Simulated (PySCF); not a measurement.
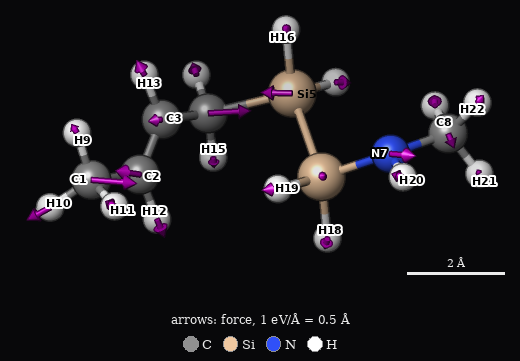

Starting geometry of C$_{5}$H$_{15}$NSi$_{2}$ with the computed forces as purple arrows. Style: ball-and-stick. Shown from a free direction.

The start comes from GFN2-xTB. Its atoms were then displaced at random by about 0.01 Å.

Level of theory: PBE0-D3(BJ)/def2-SVP geometry optimisation, gas phase in PySCF 2.14.0, density-fitted response routines. 

> What follows when this structure is relaxed?

It isn't relaxed: the largest force vector, on a C atom, is 2.04 eV/Å. The final displacements have little in common with the starting forces (cosine between the two patterns 0.04). An H atom moves most after the best rigid fit: 0.85 Å. By element the largest moves are H 0.85 Å, Si 0.47 Å, C 0.33 Å, N 0.11 Å. Near-neighbour distances that change, for instance: C–C 1.443 → 1.494 Å, H–Si 1.459 → 1.501 Å, C–Si 1.944 → 1.903 Å, H–Si 1.475 → 1.510 Å. Among the angles between lasting bonds that change: Si–Si–H 115.9° → 110.9°, Si–Si–H 111.5° → 106.8°, N–Si–H 101.7° → 106.3°. Among other motions, groups turn about Si–Si by about 20°. After 13 geometry steps the energy has fallen by 31.0 kJ/mol. The run took 2.3 min on 1 thread of AMD EPYC 9R45 96-Core Processor (shared host).
